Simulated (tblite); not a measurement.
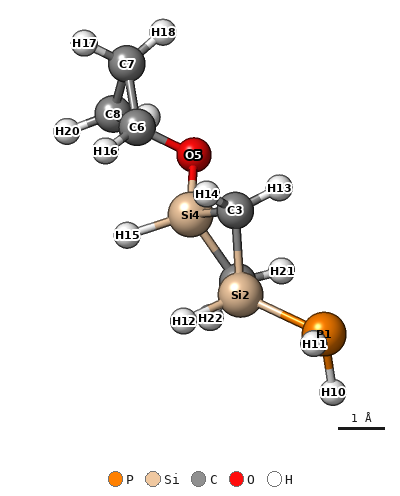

Figure 1. The starting structure (ball-and-stick view, seen at a tilt; atoms are numbered from 1 in the order of the input).

## Geometry relaxation of C5H13OPSi2 (part 1 of 4)

The run: geometry relaxation of C5H13OPSi2. Method and program: GFN2-xTB geometry optimisation, gas phase (tblite 0.8.0).

It belongs to a series of runs on one base structure; here: constitutional isomer.

The input
```
{"job": {"kind": "relax", "xc": "GFN2-xTB", "basis": "xTB"}, "charge": 0, "multiplicity": 1}
P      4.536400     0.402700    -0.546500
Si     2.595700    -0.146200     0.302800
C      1.312500     1.218700     0.271000
Si     0.077700    -0.168800     0.073400
O     -1.332700     0.155300    -0.786300
C     -2.357900     0.167000     0.167700
C     -3.665900     0.813300    -0.079600
C     -3.533300    -0.666900    -0.316600
C      1.433700    -1.092700    -0.826500
H      5.220400    -0.811300    -0.933400
H      5.286900     1.038000     0.542300
H      2.616900    -0.719800     1.663100
H      1.389800     1.856400    -0.624000
H      1.149400     1.736800     1.230700
H     -0.215700    -0.898200     1.336200
H     -1.989700    -0.033900     1.214100
H     -4.239700     1.053500     0.868700
H     -3.880300     1.447800    -0.945800
H     -3.523500    -0.936400    -1.405400
H     -3.858000    -1.410800     0.430700
H      1.523400    -0.832700    -1.892400
H      1.443400    -2.152600    -0.546600
```

The first line tells a small driver script what to run in tblite; the rest is the geometry in Å.

Launched with:
```bash
OMP_NUM_THREADS=1 python <driver script> task.json out
```

Log
```
step      E/eV     max force
  0    -742.68033    2.364
  1    -743.09253    1.332
  2    -743.42921    1.524
  3    -743.61851    0.984
  4    -743.78718    0.867
  5    -743.88048    0.701
  6    -743.92124    0.432
  7    -743.94349    0.383
  8    -743.96130    0.434
  9    -743.98535    0.351
 10    -744.00944    0.325
 11    -744.03200    0.284
 12    -744.05083    0.305
 13    -744.06874    0.297
 14    -744.08669    0.340
 15    -744.10160    0.258
 16    -744.11201    0.234
 17    -744.11986    0.215
 18    -744.12649    0.180
 19    -744.13290    0.189
 20    -744.13989    0.198
 21    -744.14747    0.206
 22    -744.15482    0.246
 23    -744.16145    0.305
 24    -744.16785    0.274
 25    -744.17479    0.201
 26    -744.18247    0.235
 27    -744.18986    0.189
 28    -744.19609    0.168
 29    -744.20133    0.185
 30    -744.20639    0.159
 31    -744.21147    0.184
 32    -744.21613    0.164
 33    -744.22005    0.133
 34    -744.22339    0.141
 35    -744.22670    0.147
 36    -744.23038    0.158
 37    -744.23442    0.204
 38    -744.23854    0.169
 39    -744.24243    0.134
 40    -744.24602    0.138
 41    -744.24955    0.153
 42    -744.25340    0.183
 43    -744.25744    0.169
 44    -744.26105    0.158
 45    -744.26406    0.136
 46    -744.26707    0.166
 47    -744.27067    0.188
 48    -744.27473    0.190
 49    -744.27918    0.171
 50    -744.28360    0.114
 51    -744.28610    0.113
 52    -744.28906    0.133
 53    -744.29224    0.193
 54    -744.29567    0.189
 55    -744.29911    0.123
 56    -744.30261    0.132
 57    -744.30613    0.154
 58    -744.30903    0.198
 59    -744.31248    0.167
 60    -744.31591    0.117
 61    -744.31984    0.117
 62    -744.32277    0.135
 63    -744.32706    0.168
 64    -744.33137    0.148
 65    -744.33555    0.122
 66    -744.33834    0.100
 67    -744.34023    0.096
 68    -744.34193    0.090
 69    -744.34370    0.098
 70    -744.34565    0.146
 71    -744.34792    0.120
 72    -744.35094    0.105
 73    -744.35279    0.128
 74    -744.35464    0.100
 75    -744.35602    0.089
 76    -744.35757    0.083
 77    -744.35947    0.103
 78    -744.36155    0.108
 79    -744.36329    0.090
 80    -744.36471    0.084
 81    -744.36606    0.078
 82    -744.36739    0.073
 83    -744.36857    0.071
 84    -744.36951    0.064
 85    -744.37030    0.059
 86    -744.37100    0.067
 87    -744.37172    0.069
 88    -744.37245    0.064
 89    -744.37333    0.061
 90    -744.37400    0.088
 91    -744.37476    0.085
 92    -744.37533    0.052
 93    -744.37583    0.053
 94    -744.37629    0.048
 95    -744.37671    0.058
 96    -744.37705    0.043
 97    -744.37727    0.034
 98    -744.37743    0.026
 99    -744.37758    0.028
100    -744.37777    0.034
101    -744.37798    0.033
102    -744.37817    0.033
103    -744.37831    0.025
104    -744.37841    0.018
105    -744.37848    0.017
106    -744.37855    0.014
107    -744.37861    0.017
108    -744.37867    0.019
109    -744.37873    0.017
110    -744.37880    0.019
111    -744.37890    0.021
112    -744.37901    0.020
113    -744.37913    0.017
114    -744.37924    0.020
115    -744.37935    0.024
116    -744.37947    0.027
117    -744.37963    0.031
118    -744.37986    0.030
119    -744.38010    0.033
120    -744.38034    0.031
121    -744.38058    0.030
122    -744.38082    0.036
123    -744.38113    0.044
124    -744.38155    0.056
125    -744.38213    0.071
126    -744.38284    0.080
127    -744.38382    0.096
128    -744.38465    0.100
129    -744.38562    0.091
130    -744.38648    0.059
131    -744.38736    0.054
132    -744.38794    0.057
133    -744.38873    0.073
134    -744.38977    0.079
135    -744.39121    0.098
136    -744.39213    0.079
137    -744.39277    0.072
138    -744.39330    0.050
139    -744.39402    0.048
140    -744.39443    0.052
141    -744.39496    0.054
142    -744.39533    0.044
143    -744.39569    0.033
144    -744.39604    0.033
145    -744.39640    0.038
146    -744.39675    0.045
147    -744.39710    0.044
148    -744.39745    0.037
149    -744.39783    0.041
150    -744.39825    0.046
151    -744.39869    0.044
152    -744.39913    0.047
153    -744.39954    0.049
154    -744.39990    0.046
155    -744.40020    0.042
156    -744.40045    0.035
157    -744.40062    0.024
158    -744.40079    0.030
159    -744.40101    0.040
160    -744.40132    0.043
161    -744.40169    0.038
162    -744.40201    0.034
163    -744.40224    0.034
164    -744.40240    0.035
165    -744.40258    0.032
166    -744.40284    0.029
167    -744.40302    0.032
168    -744.40326    0.037
169    -744.40344    0.028
170    -744.40360    0.027
171    -744.40374    0.030
172    -744.40386    0.023
173    -744.40398    0.027
174    -744.40411    0.029
175    -744.40425    0.026
176    -744.40433    0.021
177    -744.40440    0.018
178    -744.40446    0.019
179    -744.40450    0.017
180    -744.40455    0.016
181    -744.40459    0.018
182    -744.40463    0.014
183    -744.40467    0.017
184    -744.40471    0.018
185    -744.40477    0.017
186    -744.40486    0.032
187    -744.40497    0.036
188    -744.40512    0.039
189    -744.40528    0.037
190    -744.40552    0.038
191    -744.40572    0.039
192    -744.40601    0.046
193    -744.40627    0.044
194    -744.40589    0.106
195    -744.40680    0.032
196    -744.40703    0.028
197    -744.40720    0.090
198    -744.40770    0.038
199    -744.40797    0.033
200    -744.40761    0.138
201    -744.40877    0.040
202    -744.40922    0.043
203    -744.40960    0.115
204    -744.41050    0.041
205    -744.41102    0.044
206    -744.41124    0.120
207    -744.41227    0.048
208    -744.41280    0.051
209    -744.41386    0.115
210    -744.41521    0.064
211    -744.41648    0.066
212    -744.41752    0.172
213    -744.41870    0.074
214    -744.41981    0.105
215    -744.42193    0.139
216    -744.42399    0.215
217    -744.42552    0.107
218    -744.42672    0.109
219    -744.42745    0.069
220    -744.42822    0.080
221    -744.42889    0.076
222    -744.42944    0.058
223    -744.42996    0.052
224    -744.43022    0.050
225    -744.43039    0.030
226    -744.43055    0.026
227    -744.43067    0.018
228    -744.43077    0.021
229    -744.43083    0.016
230    -744.43088    0.019
231    -744.43093    0.017
232    -744.43098    0.017
233    -744.43102    0.012
234    -744.43104    0.009
```

Trajectory as extended XYZ (Å, eV, eV/Å), 37 of the 235 frames kept, from step=0 to step=234
```
22
Properties=species:S:1:pos:R:3:forces:R:3 step=0 energy=-742.68033
P     4.5364    0.4027   -0.5465    1.0250   0.8700  -0.7830
Si    2.5957   -0.1462    0.3028    1.1650  -0.2010   0.5600
C     1.3125    1.2187    0.2710   -0.4440   0.9390   0.9530
Si    0.0777   -0.1688    0.0734   -1.3470  -0.0290  -1.4300
O    -1.3327    0.1553   -0.7863    1.3300   0.2340   1.9400
C    -2.3579    0.1670    0.1677   -0.1440  -1.2520  -0.5020
C    -3.6659    0.8133   -0.0796   -1.2620   0.2280   1.2890
C    -3.5333   -0.6669   -0.3166    0.1760  -0.3640  -0.0730
C     1.4337   -1.0927   -0.8265    0.0200  -0.9700   0.0320
H     5.2204   -0.8113   -0.9334   -0.3510   0.7840   1.0690
H     5.2869    1.0380    0.5423   -0.5220  -1.2840  -0.7650
H     2.6169   -0.7198    1.6631    0.0180  -0.0520  -0.0990
H     1.3898    1.8564   -0.6240   -0.0950  -0.0010   0.8060
H     1.1494    1.7368    1.2307    0.4070   0.4820  -0.8070
H    -0.2157   -0.8982    1.3362    0.2050   0.1900  -0.3350
H    -1.9897   -0.0339    1.2141   -1.0110   0.6340  -1.2120
H    -4.2397    1.0535    0.8687    0.7280   0.1470  -1.3110
H    -3.8803    1.4478   -0.9458    0.3250  -0.2620   0.5800
H    -3.5235   -0.9364   -1.4054    0.1050  -0.0990   1.4440
H    -3.8580   -1.4108    0.4307   -0.3460   0.5320  -0.8950
H     1.5234   -0.8327   -1.8924    0.0040  -0.6830   0.5930
H     1.4434   -2.1526   -0.5466    0.0130   0.1600  -1.0540
22
Properties=species:S:1:pos:R:3:forces:R:3 step=6 energy=-743.92124
P     4.5847    0.5379   -0.7063    0.0000  -0.1310   0.2200
Si    2.6828   -0.1198    0.3000    0.0250  -0.0620  -0.0440
C     1.3215    1.2205    0.3406    0.1440   0.2760   0.0630
Si    0.0997   -0.1729    0.0295   -0.1090   0.1820  -0.1560
O    -1.3017    0.2410   -0.6862    0.0400  -0.0470   0.1980
C    -2.4015    0.1084    0.1414   -0.0030  -0.0050   0.2650
C    -3.7053    0.7830   -0.0639   -0.2620   0.2050  -0.0120
C    -3.5670   -0.6936   -0.3086    0.0030  -0.1230  -0.0830
C     1.4854   -1.1487   -0.7886   -0.0570  -0.1260  -0.1460
H     5.1852   -0.7122   -0.7528   -0.1280   0.0260  -0.0050
H     5.2461    0.8443    0.4743   -0.0830   0.0390  -0.0670
H     2.6507   -0.7370    1.6545    0.3210   0.0770  -0.2790
H     1.3826    1.8786   -0.5207    0.0780   0.0410  -0.0790
H     1.1942    1.8614    1.2049    0.0960  -0.0780   0.1180
H    -0.1846   -0.8663    1.2767   -0.0380  -0.1220   0.2190
H    -2.1232    0.0179    1.1763   -0.0160  -0.1100   0.2580
H    -4.2171    1.1138    0.8320    0.0260  -0.0290  -0.1210
H    -3.8447    1.4339   -0.9039   -0.0230   0.0470  -0.2440
H    -3.5228   -0.9955   -1.3408   -0.1380  -0.1250  -0.0510
H    -3.9736   -1.4191    0.3762   -0.2060   0.0500  -0.0560
H     1.5487   -0.9300   -1.8479    0.2010   0.0450  -0.0660
H     1.4496   -2.2262   -0.6890    0.1300  -0.0290   0.0700
22
Properties=species:S:1:pos:R:3:forces:R:3 step=13 energy=-744.06874
P     4.5902    0.5429   -0.7154    0.1730  -0.0250  -0.0190
Si    2.6869   -0.1118    0.2407    0.2490   0.0560   0.1520
C     1.3565    1.2518    0.3463    0.0740   0.0160   0.0340
Si    0.1201   -0.1497    0.0539   -0.1180   0.0220  -0.1530
O    -1.3253    0.2524   -0.5601    0.0920  -0.0430  -0.2440
C    -2.4581    0.0830    0.2072    0.0150   0.0230  -0.0210
C    -3.7342    0.7842   -0.1044   -0.0960   0.0950   0.1370
C    -3.6155   -0.6969   -0.3165   -0.0350  -0.0920  -0.0180
C     1.4848   -1.1535   -0.8156    0.1220   0.0430   0.0170
H     5.1284   -0.7283   -0.7184    0.0110  -0.0220  -0.0620
H     5.2141    0.8387    0.4836   -0.0530   0.0490  -0.0410
H     2.8442   -0.7332    1.5644    0.0690  -0.0230  -0.0090
H     1.4324    1.9281   -0.5046   -0.0530  -0.0110   0.0890
H     1.2756    1.8569    1.2468    0.0360  -0.1200  -0.1030
H    -0.1599   -0.8661    1.2919    0.0800  -0.0810   0.2240
H    -2.2135   -0.0207    1.2548   -0.1520  -0.0750   0.1270
H    -4.2684    1.1365    0.7634   -0.2080   0.0390  -0.0550
H    -3.8261    1.4182   -0.9669    0.1420   0.0380  -0.1030
H    -3.5661   -1.0510   -1.3292    0.0890   0.0420  -0.1950
H    -4.1169   -1.3821    0.3384   -0.1540  -0.0760   0.2230
H     1.6388   -0.9473   -1.8705   -0.2050   0.0310  -0.0260
H     1.5019   -2.2327   -0.6926   -0.0800   0.1130   0.0460
22
Properties=species:S:1:pos:R:3:forces:R:3 step=20 energy=-744.13989
P     4.6516    0.5447   -0.7511   -0.0360  -0.0080  -0.0500
Si    2.7483   -0.0942    0.2196   -0.1230   0.0200  -0.0490
C     1.3935    1.2440    0.3570   -0.1430   0.0000   0.0470
Si    0.1187   -0.1444    0.0702    0.0000   0.0110   0.1390
O    -1.3599    0.2123   -0.5171    0.1870  -0.0420   0.0480
C    -2.5125    0.0615    0.2422    0.0780  -0.0140  -0.0240
C    -3.7686    0.7830   -0.1303    0.1380   0.0980   0.0520
C    -3.6624   -0.7026   -0.3213   -0.0870   0.0240  -0.0500
C     1.5061   -1.1207   -0.8126   -0.1510  -0.0060   0.0140
H     5.1301   -0.7492   -0.7206    0.1410   0.0040  -0.0180
H     5.2055    0.8532    0.4753    0.1240   0.0120  -0.0320
H     2.9827   -0.7441    1.5221   -0.0150   0.0150  -0.0380
H     1.4390    1.9496   -0.4726    0.0000  -0.0480   0.0890
H     1.3269    1.8212    1.2739    0.0150  -0.0240  -0.0290
H    -0.0995   -0.8618    1.3379    0.0190   0.0610  -0.0180
H    -2.3059   -0.0665    1.2966   -0.0120   0.0210   0.0540
H    -4.3732    1.1633    0.6801   -0.0170   0.0050  -0.0750
H    -3.7511    1.4060   -1.0085    0.0060   0.0080  -0.0310
H    -3.5707   -1.0567   -1.3319    0.0160  -0.0750  -0.0980
H    -4.2121   -1.3493    0.3384   -0.0830  -0.1080   0.0360
H     1.5975   -0.9337   -1.8795   -0.0620   0.0230   0.0480
H     1.5056   -2.1962   -0.6703    0.0040   0.0230  -0.0140
22
Properties=species:S:1:pos:R:3:forces:R:3 step=26 energy=-744.18247
P     4.6793    0.5308   -0.7871   -0.0140   0.0150  -0.0900
Si    2.7529   -0.0826    0.1849    0.0080  -0.0070  -0.0620
C     1.3878    1.2402    0.4011    0.0480  -0.0170  -0.0200
Si    0.1142   -0.1448    0.1415    0.0370  -0.1050   0.1780
O    -1.3571    0.1500   -0.4705   -0.0990   0.0160   0.0620
C    -2.5328    0.0301    0.2613   -0.0800   0.0650   0.0100
C    -3.7491    0.7951   -0.1608   -0.0840  -0.1540  -0.1570
C    -3.6919   -0.7022   -0.3413    0.0330  -0.0020   0.0020
C     1.4612   -1.1039   -0.7966    0.0960   0.0190   0.0080
H     5.2255   -0.7369   -0.7356   -0.0440  -0.0360  -0.0510
H     5.2736    0.8623    0.4135   -0.0070   0.0820   0.0250
H     3.0381   -0.7376    1.4670   -0.0270  -0.0580   0.0870
H     1.4181    1.9457   -0.4231   -0.0610   0.0960  -0.0120
H     1.3507    1.8077    1.3211    0.0410   0.0420   0.0640
H    -0.0520   -0.8461    1.4192   -0.0600   0.0140   0.0620
H    -2.3602   -0.0878    1.3266   -0.0150  -0.0170  -0.0790
H    -4.4231    1.1913    0.5866    0.1880  -0.0020   0.0310
H    -3.6791    1.4089   -1.0479    0.0440  -0.0940   0.0470
H    -3.5753   -1.0818   -1.3464    0.0210   0.0410   0.0810
H    -4.2786   -1.3417    0.3086    0.0430   0.1540  -0.1210
H     1.4944   -0.8994   -1.8616   -0.0250  -0.0150  -0.0280
H     1.4931   -2.1779   -0.6630   -0.0430  -0.0360  -0.0390
22
Properties=species:S:1:pos:R:3:forces:R:3 step=32 energy=-744.21613
P     4.7066    0.5261   -0.8447   -0.0730  -0.0010   0.0280
Si    2.7701   -0.0737    0.1510    0.0250  -0.0020   0.0140
C     1.3969    1.2404    0.4421    0.0700  -0.0180   0.0180
Si    0.1226   -0.1651    0.2479   -0.0040   0.0250  -0.0630
O    -1.3469    0.1020   -0.3875   -0.0040  -0.0030  -0.0450
C    -2.5624    0.0116    0.2763    0.0730  -0.1470   0.0090
C    -3.7412    0.7847   -0.2189    0.1350   0.0630   0.0420
C    -3.7092   -0.7079   -0.3715    0.0730   0.0030   0.0100
C     1.4349   -1.0924   -0.7795    0.0040  -0.0130   0.0430
H     5.2768   -0.7360   -0.7737   -0.1100   0.0400  -0.0060
H     5.3140    0.9061    0.3443   -0.0940   0.0000  -0.0820
H     3.0768   -0.7489    1.4299   -0.0410   0.0230  -0.0520
H     1.3673    1.9727   -0.3626   -0.0390  -0.0540   0.0020
H     1.4061    1.7989    1.3717    0.0490  -0.0380   0.0370
H    -0.0420   -0.8353    1.5399   -0.0120  -0.0120   0.0340
H    -2.4377   -0.1091    1.3452   -0.0590   0.0230   0.0430
H    -4.3988    1.2189    0.5162   -0.0490   0.0380  -0.0080
H    -3.5962    1.3806   -1.1017   -0.0160   0.0630  -0.0990
H    -3.5575   -1.1076   -1.3611    0.0240   0.0090   0.0060
H    -4.3571   -1.2995    0.2568    0.0330  -0.0350  -0.0200
H     1.3957   -0.8759   -1.8446   -0.0060   0.0440   0.0640
H     1.4708   -2.1712   -0.6782    0.0210  -0.0070   0.0260
```

The GFN2-xTB geometry optimisation behind this (22 atoms in its input) took 11 s on one thread of Intel Xeon at 2.5 GHz, with a peak memory of 0.18 GiB. The host was shared, so the time is rough.
